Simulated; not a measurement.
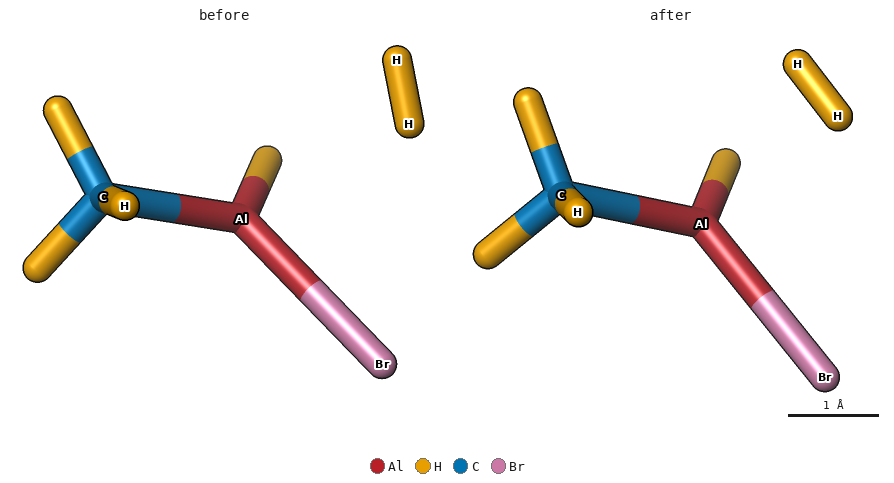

The structure of CH6AlBr before (left) and after (right) a relaxation, at one scale.

The picture is a stick view, seen at a tilt.

The run was meant to prepare an end point of a later path (reaction) calculation, from a guessed geometry; whether the relaxed structure still is that end point isn't judged here.

Method: RKS PBE0-D4/def2-SVP. Settings: no spin polarisation; force threshold 0.03 eV/Å; at most 50 steps.

Q: What changed between the two?

A: Over 5 accepted moves (6 points after the start) the energy falls by 3.70 kcal/mol. Largest force component: 1.8 eV/Å at the start, 0.011 eV/Å at the end. The line search rejected the trial step at point 4 of the run, counted from 0. The atom that moves furthest after the best rigid fit is an H atom (0.54 Å). Largest moves by element: H 0.54 Å, Br 0.18 Å, Al 0.16 Å, C 0.13 Å. Among the contacts that change: Al–H 2.756 → 2.302 Å, Al–H 2.478 → 2.272 Å, Al–Br 2.376 → 2.284 Å, H–H 0.722 → 0.767 Å. Bond angles that change, for instance: C–Al–H 128.0° → 125.0°, C–Al–Br 116.2° → 118.2°.

Limits of the set-up: the start holds two separate molecules, 2.5 Å apart at their closest, whose relative position is a soft coordinate.

The PBE0-D4/def2-SVP relaxation behind this (9 atoms in its input) took 17 s of wall time on 2 threads of Arm Neoverse V1, with a peak memory of 0.2 GiB. Command: `dft run input.yaml --threads 2 --pin off --max-ram 3072MiB --backend cpu --events-out ev --progress --plain --runs-dir out`. The host was shared, and the program was a development build.
